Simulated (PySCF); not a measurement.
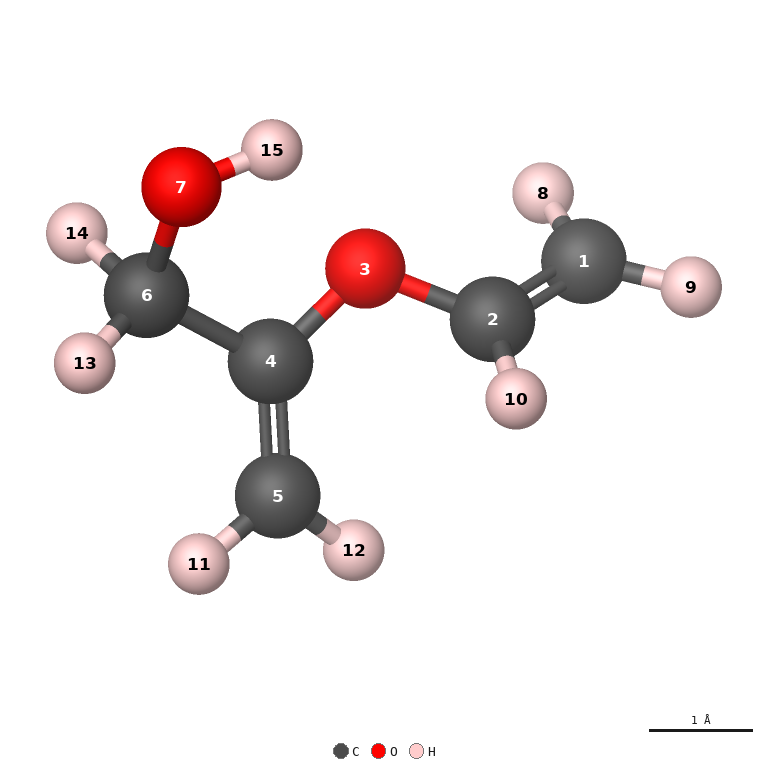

Orthographic view with a scale bar. Geometry: a distorted geometry made from a computed GFN2-xTB structure, not a minimum.

Give an XYZ file in the frame of the picture: x to the right, y up, z towards the viewer, origin at the mean of the atomic positions.

```xyz
15
C5H8O2
C    2.41   0.66  -1.07
C    1.52   0.09  -0.18
O    0.28   0.59  -0.12
C   -0.65  -0.32  -0.01
C   -0.58  -1.63  -0.23
C   -1.86   0.32   0.63
O   -1.52   1.38   1.58
H    2.01   1.32  -1.90
H    3.46   0.40  -1.00
H    1.75  -0.69   0.62
H   -1.35  -2.30   0.09
H    0.16  -2.16  -0.81
H   -2.46  -0.34   1.21
H   -2.54   0.93  -0.13
H   -0.64   1.74   1.32
```

The PBE0/pcSseg-1 NMR shielding run behind this (15 atoms in its input) took 16 s on one thread (processor not recorded).
